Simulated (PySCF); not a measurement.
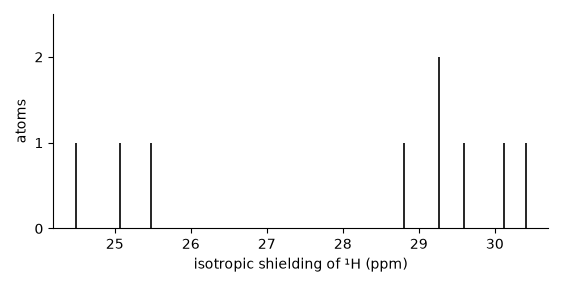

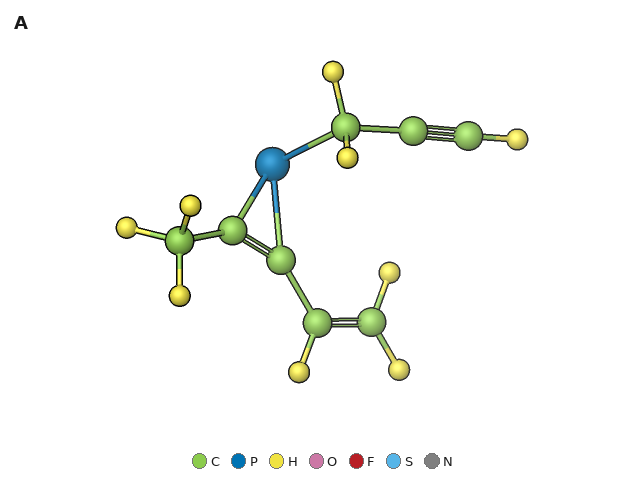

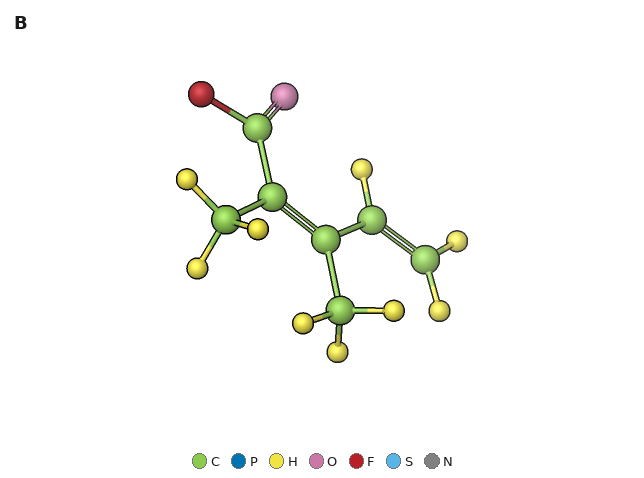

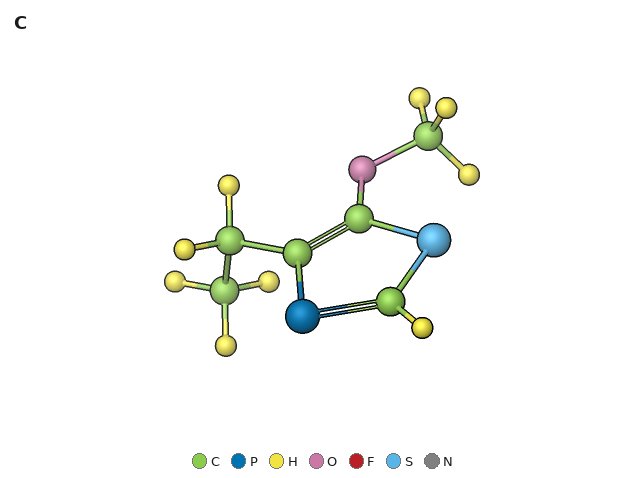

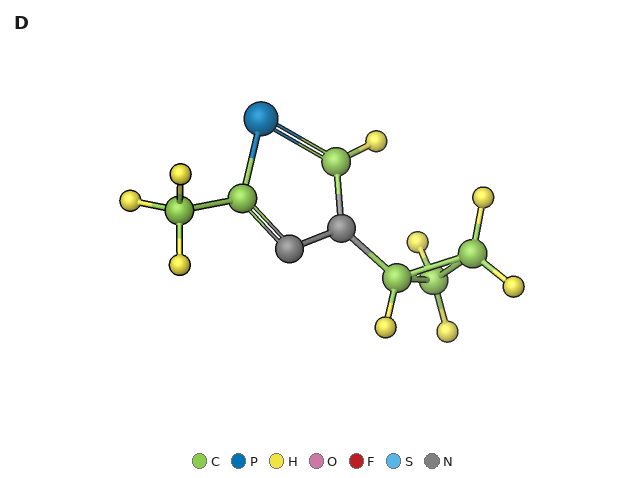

The sticks are computed shieldings of one of the molecules, for one fixed geometry (GFN2-xTB) with near-equal lines merged to their mean. Low shielding means a high chemical shift. Method: GIAO PBE0/pcSseg-1 NMR shielding, non-relativistic, gas phase (PySCF 2.14.0).

**Match the spectrum to a structure.**

A, `C#CCP1C(C)=C1C=C`. Its 9 H atoms give lines at 24.49, 25.07, 25.48, 28.80, 29.27 (2 atoms), 29.59, 30.12, 30.40 ppm.

The geometry is semi-empirical. Around P such bond lengths and angles can be off by a tenth of an ångström or more and by several degrees, and values that hang on the shape move with them.

Cost: 4 timed runs behind this (PBE0/pcSseg-1 NMR shielding; inputs of 18 atoms) took 94 s to 2.5 min of wall time each, on one thread (processor not recorded).
